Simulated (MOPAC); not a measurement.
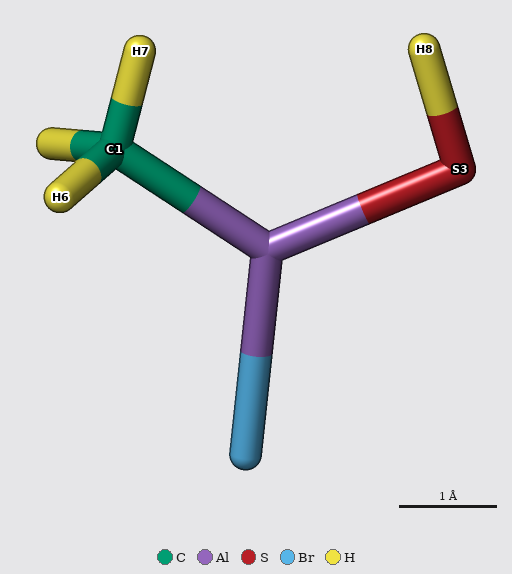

The input geometry (stick view, seen at a tilt; atoms are numbered from 1 in the order of the input). Sticks mark near contacts. Bond lengths as drawn: Al–Br 2.24 Å, Al–C 1.93 Å, Al–S 2.16 Å, C–H 1.09 Å and H–S 1.36 Å.

**Frequency calculation of CH₄AlBrS (part 1 of 2)**

System: CH₄AlBrS.
Method: PM6, closed shell (MOPAC 23.2.5).

The geometry was optimised with PM6.

## Input (calc.mop)
```
FORCE THERMO(200,600,200) PM6 AUX(PRECISION=6) T=10M THREADS=1

[CH3][Al]([SH])[Br]
C -0.059708 1 1.117133 1 -0.171754 1
Al -0.415837 1 -0.783204 1 -0.105392 1
S 1.025735 1 -2.186211 1 0.689807 1
Br -2.375464 1 -1.562989 1 -0.871338 1
H -0.124918 1 1.466090 1 -1.207416 1
H -0.813699 1 1.651700 1 0.415070 1
H 0.931096 1 1.348237 1 0.222560 1
H 1.992884 1 -1.282104 1 1.008580 1
```

Machine: 1 thread of Intel Xeon (Granite Rapids), 64 GiB of memory available, shared host.

Command:
```bash
mopac calc.mop
```

## What the program printed
```
MOPAC v23.2.5
PM6 CALCULATION RESULTS

 *  PM6        - The PM6 Hamiltonian to be used
 *  FORCE      - FORCE CALCULATION SPECIFIED
 *  THREADS=1  - MULTI-THREADING NOT USED
 *  AUX        - OUTPUT AUXILIARY INFORMATION
 *  THERMO     - THERMODYNAMIC QUANTITIES TO BE CALCULATED
FORCE THERMO(200,600,200) PM6 AUX(PRECISION=6) T=10M THREADS=1

 [CH3][Al]([SH])[Br]
   ATOM   CHEMICAL          X               Y               Z
  NUMBER   SYMBOL      (ANGSTROMS)     (ANGSTROMS)     (ANGSTROMS)

     1       C         -0.05970800  *   1.11713300  *  -0.17175400  *
     2      Al         -0.41583700  *  -0.78320400  *  -0.10539200  *
     3       S          1.02573500  *  -2.18621100  *   0.68980700  *
     4      Br         -2.37546400  *  -1.56298900  *  -0.87133800  *
     5       H         -0.12491800  *   1.46609000  *  -1.20741600  *
     6       H         -0.81369900  *   1.65170000  *   0.41507000  *
     7       H          0.93109600  *   1.34823700  *   0.22256000  *
     8       H          1.99288400  *  -1.28210400  *   1.00858000  *

          CARTESIAN COORDINATES

    NO.       ATOM           X           Y           Z

     1         C         -0.0597      1.1171     -0.1718
     2        Al         -0.4158     -0.7832     -0.1054
     3         S          1.0257     -2.1862      0.6898
     4        Br         -2.3755     -1.5630     -0.8713
     5         H         -0.1249      1.4661     -1.2074
     6         H         -0.8137      1.6517      0.4151
     7         H          0.9311      1.3482      0.2226
     8         H          1.9929     -1.2821      1.0086

           Empirical Formula: C H4 Al S Br  =     8 atoms

      MOLECULAR POINT GROUP   :   Cs

      RHF CALCULATION, NO. OF DOUBLY OCCUPIED LEVELS = 12

          HEAT OF FORMATION =     -61.710901 KCALS/MOLE

          CARTESIAN COORDINATE DERIVATIVES

   NUMBER  ATOM         X            Y            Z

     1       C      0.000038     0.001521    -0.002682
     2      Al     -0.014547    -0.002383    -0.007514
     3       S      0.032267    -0.013035    -0.002759
     4      Br     -0.015948     0.018377     0.004003
     5       H      0.011497    -0.017207     0.000089
     6       H      0.005554    -0.014059     0.000054
     7       H     -0.009300     0.012648     0.004945
     8       H     -0.009561     0.014138     0.003865

 DIPOLE           X         Y         Z       TOTAL
 POINT-CHG.    -3.184     1.037     0.001     3.348
 HYBRID         0.592    -0.076     0.000     0.597
 SUM           -2.592     0.961     0.001     2.764

          GRADIENT NORM =   0.05783

          MOLECULAR WEIGHT =  154.99

          ROTATIONAL CONSTANTS IN CM(-1)

          A =    0.12557402   B =    0.04482593   C =    0.03324011

           PRINCIPAL MOMENTS OF INERTIA IN UNITS OF 10**(-40)*GRAM-CM**2

          A =      222.9183   B =      624.4768   C =      842.1376

          ORIENTATION OF MOLECULE IN FORCE CALCULATION

    NO.       ATOM         X         Y         Z

     1          C      -2.5433    0.6106   -0.0004
     2         Al      -0.6087    0.6106   -0.0004
     3          S       0.5314    2.4488   -0.0004
     4         Br       0.4917   -1.3449    0.0003
     5          H      -2.9096    0.0723   -0.8805
     6          H      -2.9095    0.0923    0.8918
     7          H      -2.9392    1.6273   -0.0117
     8          H      -0.5239    3.3096    0.0007

    FIRST DERIVATIVES WILL BE USED IN THE CALCULATION OF SECOND DERIVATIVES

          ESTIMATED TIME TO COMPLETE CALCULATION =        0.38 SECONDS

    FOR POINT-GROUP Cs   THERE ARE   2 UNIQUE SYMMETRY FUNCTIONS.

 STEP:   1 TIME =     0.01 SECS, INTEGRAL =      0.01 TIME LEFT:    599.98
 STEP:   2 TIME =     0.01 SECS, INTEGRAL =      0.02 TIME LEFT:    599.98
 STEP:   3 TIME =     0.00 SECS, INTEGRAL =      0.02 TIME LEFT:    599.97
 STEP:   4 TIME =     0.01 SECS, INTEGRAL =      0.03 TIME LEFT:    599.96
 STEP:   5 TIME =     0.00 SECS, INTEGRAL =      0.03 TIME LEFT:    599.96
 STEP:   6 TIME =     0.01 SECS, INTEGRAL =      0.04 TIME LEFT:    599.95
 STEP:   7 TIME =     0.01 SECS, INTEGRAL =      0.05 TIME LEFT:    599.95
 STEP:   8 TIME =     0.01 SECS, INTEGRAL =      0.05 TIME LEFT:    599.94
 STEP:   9 TIME =     0.01 SECS, INTEGRAL =      0.06 TIME LEFT:    599.93
 STEP:  10 TIME =     0.01 SECS, INTEGRAL =      0.07 TIME LEFT:    599.92
 STEP:  11 TIME =     0.00 SECS, INTEGRAL =      0.07 TIME LEFT:    599.92
 STEP:  12 TIME =     0.01 SECS, INTEGRAL =      0.08 TIME LEFT:    599.91
 STEP:  13 TIME =     0.00 SECS, INTEGRAL =      0.09 TIME LEFT:    599.91
 STEP:  14 TIME =     0.01 SECS, INTEGRAL =      0.09 TIME LEFT:    599.90
 STEP:  15 TIME =     0.00 SECS, INTEGRAL =      0.10 TIME LEFT:    599.89
 STEP:  16                       INTEGRAL =      0.10 TIME LEFT:    599.89
 STEP:  17                       INTEGRAL =      0.10 TIME LEFT:    599.89
 STEP:  18                       INTEGRAL =      0.10 TIME LEFT:    599.89
 STEP:  19 TIME =     0.01 SECS, INTEGRAL =      0.11 TIME LEFT:    599.89
 STEP:  20 TIME =     0.00 SECS, INTEGRAL =      0.11 TIME LEFT:    599.88
 STEP:  21 TIME =     0.00 SECS, INTEGRAL =      0.11 TIME LEFT:    599.88
 STEP:  22 TIME =     0.01 SECS, INTEGRAL =      0.12 TIME LEFT:    599.87
 STEP:  23 TIME =     0.01 SECS, INTEGRAL =      0.13 TIME LEFT:    599.86
 STEP:  24 TIME =     0.01 SECS, INTEGRAL =      0.14 TIME LEFT:    599.86

(To convert to Hartree/Bohr^2, multiply by (10^(-21) x N x a0^2)/(4.184 x 627.51) =  0.0642)

           FORCE MATRIX IN MILLIDYNES/ANGSTROM

                  C  1      Al  2       S  3      Br  4       H  5       H  6
 ------------------------------------------------------------------------------
     C    1  10.536984
    Al    2   3.474167   7.856686
     S    3   0.281528   3.168579   5.816323
    Br    4   0.267083   2.641946   0.321657   3.154091
     H    5   3.558356   0.551425   0.037224   0.026192   4.248289
     H    6   3.557996   0.551218   0.036851   0.026130   0.446135   4.248289
     H    7   3.585902   0.524576   0.027774   0.047098   0.440446   0.440416
     H    8   0.036806   0.305109   4.028034   0.054527   0.004397   0.004433

                  H  7       H  8
 ------------------------------
     H    7   4.275421
     H    8   0.012034   4.109675

          HEAT OF FORMATION =     -61.710901 KCALS/MOLE

          ZERO POINT ENERGY      28.530 KCAL/MOL

         NOTE: SYSTEM IS NOT A GROUND STATE, THEREFORE ZERO POINT
         ENERGY IS NOT MEANINGFULL. ZERO POINT ENERGY PRINTED
         DOES NOT INCLUDE THE  1 IMAGINARY FREQUENCIES

           NORMAL COORDINATE ANALYSIS (Total motion = 1 Angstrom)

   Root No.       1         2         3         4         5         6         7         8

                 1 A"      1 A'      2 A'      2 A"      3 A"      3 A'      4 A'      5 A'

                -159.1     121.3     143.2     202.5     231.2     422.5     632.6     799.1

           1   -0.0000    0.0915    0.0170    0.0000    0.0000    0.1237    0.0580    0.0455
           2   -0.0000   -0.0917    0.1414   -0.0000   -0.0000   -0.0036    0.0369   -0.0079
           3   -0.0001    0.0000    0.0000   -0.0764   -0.0236    0.0000   -0.0001    0.0000
           4   -0.0000    0.0927    0.0195   -0.0000   -0.0000    0.0976    0.0190   -0.0068
           5    0.0000    0.0366   -0.0273    0.0000    0.0000   -0.0846    0.1955   -0.0067
           6    0.0022   -0.0000    0.0000    0.1538    0.0164    0.0000   -0.0000    0.0000
           7    0.0000   -0.0272   -0.0606    0.0000    0.0000   -0.0471   -0.0729   -0.0298
           8   -0.0000    0.1089    0.0269   -0.0000   -0.0000   -0.0816   -0.1195   -0.0092
           9   -0.0084   -0.0000   -0.0000   -0.0377   -0.0309    0.0000    0.0000    0.0000
          10   -0.0000   -0.0365    0.0160   -0.0000   -0.0000   -0.0358    0.0126   -0.0004
          11    0.0000   -0.0377   -0.0295   -0.0000   -0.0000    0.0634   -0.0208   -0.0008
          12    0.0031    0.0000    0.0000   -0.0179    0.0020   -0.0000    0.0000   -0.0000
          13   -0.0019    0.1384   -0.0420    0.1350    0.0313    0.0982    0.1557    0.0197
          14    0.2824   -0.1293    0.1881   -0.0166    0.0015    0.0154   -0.0464    0.0158
          15   -0.1687    0.0030   -0.0026   -0.1247   -0.0389   -0.0005    0.0027   -0.0043
          16    0.0020    0.1384   -0.0420   -0.1349   -0.0313    0.0982    0.1556    0.0197
          17   -0.2824   -0.1293    0.1881    0.0166   -0.0015    0.0154   -0.0464    0.0158
          18   -0.1686   -0.0029    0.0026   -0.1248   -0.0389    0.0005   -0.0028    0.0043
          19   -0.0000    0.0068    0.1253    0.0000    0.0000    0.1727   -0.1264    0.1130
          20    0.0000   -0.1269    0.1851   -0.0000   -0.0000    0.0158   -0.0408    0.0253
          21    0.3156   -0.0000    0.0000   -0.1566   -0.0429    0.0000   -0.0001    0.0000
          22    0.0000   -0.0969   -0.1103    0.0000   -0.0001   -0.1224   -0.0669    0.4716
          23   -0.0000    0.0252   -0.0334   -0.0000    0.0001   -0.1682   -0.0909    0.5767
          24   -0.0128   -0.0000   -0.0000   -0.1886    0.7844    0.0000   -0.0000   -0.0000

   Root No.       9        10        11        12        13        14        15        16

                 4 A"      6 A'      7 A'      8 A'      5 A"      9 A'     10 A'      6 A"

                 896.6     919.6     934.6    1231.2    1237.9    1303.4    2664.7    2706.6

           1    0.0000   -0.1084    0.0711   -0.0022    0.0000   -0.0777    0.0001    0.0000
           2   -0.0000   -0.0488   -0.0592   -0.0449    0.0000    0.0018   -0.0025    0.0000
           3   -0.0684    0.0001    0.0001   -0.0000   -0.0449   -0.0000   -0.0000   -0.0556
           4   -0.0000    0.0737   -0.0451   -0.0009    0.0000    0.0034    0.0004    0.0000
           5   -0.0000    0.0222    0.0208    0.0002    0.0000    0.0001    0.0014    0.0000
           6    0.0207    0.0000    0.0000   -0.0000   -0.0003   -0.0000   -0.0000   -0.0009
           7   -0.0000   -0.0083    0.0061    0.0002    0.0000   -0.0001   -0.0223    0.0000
           8    0.0000   -0.0119    0.0028   -0.0000   -0.0000   -0.0003    0.0177   -0.0000
           9   -0.0017   -0.0000   -0.0000    0.0000   -0.0002   -0.0000   -0.0000   -0.0000
          10    0.0000   -0.0010    0.0004   -0.0002   -0.0000    0.0001   -0.0000   -0.0000
          11    0.0000    0.0009   -0.0017   -0.0001   -0.0000    0.0001   -0.0000   -0.0000
          12   -0.0005   -0.0000   -0.0000    0.0000    0.0000    0.0000    0.0000    0.0000
          13   -0.3747   -0.2644   -0.1080    0.0979    0.1308    0.2719    0.0035    0.1685
          14    0.0014    0.0889    0.0881    0.3053   -0.2137   -0.0760    0.0022    0.2306
          15    0.1175    0.0090   -0.0074   -0.2363    0.0519   -0.0892    0.0066    0.3575
          16    0.3747   -0.2643   -0.1079    0.0978   -0.1308    0.2719    0.0035   -0.1686
          17   -0.0014    0.0889    0.0881    0.3054    0.2138   -0.0759    0.0022   -0.2304
          18    0.1175   -0.0089    0.0076    0.2361    0.0518    0.0893   -0.0067    0.3576
          19   -0.0001    0.1517    0.4317   -0.1371   -0.0001    0.2924   -0.0115    0.0000
          20   -0.0000    0.0622    0.1130   -0.0736    0.0001    0.1354    0.0270    0.0000
          21    0.1137    0.0001    0.0002   -0.0001    0.4394    0.0000   -0.0000   -0.0282
          22   -0.0000    0.0424   -0.0781   -0.0007    0.0000   -0.0029    0.7008    0.0000
          23   -0.0000    0.0508   -0.0963   -0.0014    0.0000   -0.0026   -0.5999    0.0000
          24    0.0097    0.0000    0.0000   -0.0000    0.0033   -0.0000    0.0002    0.0001

   Root No.      17        18

                11 A'     12 A'

                2715.2    2795.1

           1    0.0005    0.0227
           2   -0.0490   -0.0005
           3   -0.0000    0.0000
           4   -0.0002    0.0023
           5   -0.0008    0.0000
           6   -0.0000   -0.0000
           7    0.0005    0.0000
           8   -0.0004   -0.0002
           9    0.0000   -0.0001
          10    0.0000   -0.0001
          11   -0.0000    0.0001
          12    0.0000    0.0000
          13    0.0877   -0.1036
          14    0.0952   -0.1542
          15    0.2015   -0.2574
          16    0.0877   -0.1036
          17    0.0951   -0.1540
          18   -0.2017    0.2575
          19   -0.1773   -0.1183
          20    0.4148    0.3128
          21   -0.0002   -0.0001
          22   -0.0149   -0.0039
          23    0.0123    0.0036
          24   -0.0000   -0.0001

           MASS-WEIGHTED COORDINATE ANALYSIS (NORMAL COORDINATES)

   Root No.       1         2         3         4         5         6         7         8

                 1 A"      1 A'      2 A'      2 A"      3 A"      3 A'      4 A'      5 A'

                -159.1     121.3     143.2     202.5     231.2     422.5     632.6     799.1

           1   -0.0000    0.2904    0.0733    0.0000    0.0000    0.3577    0.1474    0.1981
           2   -0.0000   -0.2911    0.6108   -0.0000   -0.0000   -0.0103    0.0937   -0.0344
           3   -0.0003    0.0000    0.0001   -0.2777   -0.0996    0.0001   -0.0001    0.0001
           4   -0.0000    0.4409    0.1260   -0.0001   -0.0000    0.4232    0.0723   -0.0446
           5    0.0000    0.1741   -0.1768    0.0002    0.0000   -0.3667    0.7453   -0.0437
           6    0.0202   -0.0000    0.0001    0.8382    0.1040    0.0001   -0.0002    0.0000
           7    0.0000   -0.1411   -0.4275    0.0001    0.0000   -0.2227   -0.3029   -0.2121
           8   -0.0000    0.5647    0.1902   -0.0001   -0.0000   -0.3857   -0.4964   -0.0658
           9   -0.0837   -0.0001   -0.0002   -0.2237   -0.2133    0.0000    0.0001    0.0000
          10   -0.0000   -0.2987    0.1789   -0.0001   -0.0000   -0.2668    0.0829   -0.0049
          11    0.0000   -0.3089   -0.3287   -0.0000   -0.0000    0.4728   -0.1364   -0.0094
          12    0.0482    0.0000    0.0000   -0.1674    0.0220   -0.0001    0.0001   -0.0000
          13   -0.0034    0.1272   -0.0526    0.1421    0.0383    0.0823    0.1147    0.0249
          14    0.4997   -0.1189    0.2354   -0.0175    0.0019    0.0129   -0.0342    0.0200
          15   -0.2985    0.0027   -0.0032   -0.1314   -0.0476   -0.0004    0.0020   -0.0054
          16    0.0035    0.1272   -0.0526   -0.1421   -0.0383    0.0823    0.1147    0.0249
          17   -0.4998   -0.1189    0.2354    0.0175   -0.0019    0.0129   -0.0342    0.0200
          18   -0.2984   -0.0027    0.0032   -0.1314   -0.0476    0.0004   -0.0020    0.0054
          19   -0.0001    0.0063    0.1568    0.0000    0.0000    0.1447   -0.0932    0.1425
          20    0.0001   -0.1167    0.2316   -0.0000   -0.0000    0.0132   -0.0300    0.0319
          21    0.5586   -0.0000    0.0000   -0.1650   -0.0526    0.0000   -0.0001    0.0000
          22    0.0000   -0.0891   -0.1381    0.0000   -0.0001   -0.1025   -0.0493    0.5948
          23   -0.0000    0.0232   -0.0418   -0.0000    0.0002   -0.1410   -0.0670    0.7273
          24   -0.0226   -0.0000   -0.0000   -0.1987    0.9608    0.0000   -0.0000   -0.0001

   Root No.       9        10        11        12        13        14        15        16

                 4 A"      6 A'      7 A'      8 A'      5 A"      9 A'     10 A'      6 A"

                 896.6     919.6     934.6    1231.2    1237.9    1303.4    2664.7    2706.6
```

Run time: the MOPAC run behind this (8 atoms in its input) took 0.18 s of wall time on one thread of Intel Xeon 6975P-C (Granite Rapids). The machine was shared with other jobs.
